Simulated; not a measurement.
# Layer-resolved density of states of F/Pd(100)

The density of states of F/Pd(100), projected onto the atoms of each layer (PBE-D3(BJ), 6 × 6 k-points in the plane). Symbols along the top name the layers, the dashed line is the Fermi level. The brightest or darkest 1 % of values share one colour.

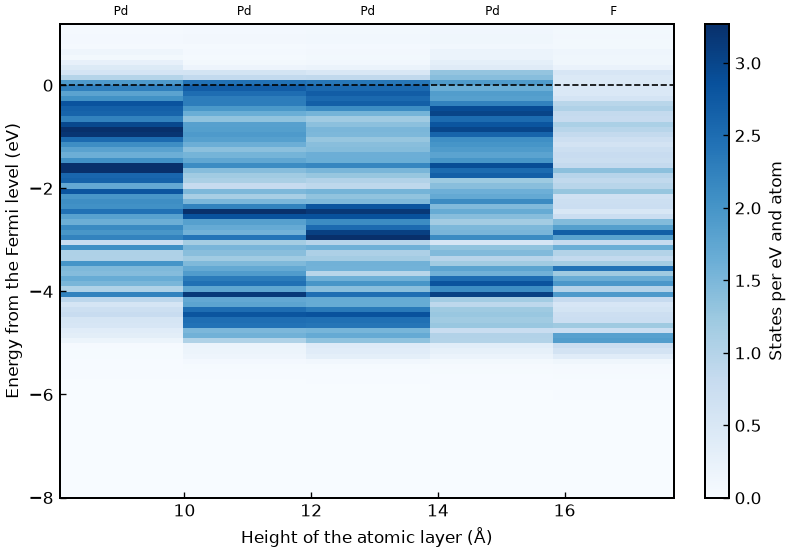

Within 1 eV of the Fermi level the Pd layers at 9.0 and 14.9 Å have the most states, 1.55 per eV and atom, and the F layer at 16.8 Å the fewest, 0.52. There is one F atom to 15.1 Å² of surface. F sits on the upper face alone, on top of metal atoms; whether it would rather sit elsewhere isn't told here. The lower face is bare. Only some of the empty bands were computed, so the map stops below the last of them and may lack states near its top.

Run time: 3.6 min on 4 threads of Arm Neoverse V1, shared host (relaxation of atoms and DOS, PBE-D3(BJ), Pd8F, 18 atoms, k-mesh 6×6×1, cutoff 420 eV).
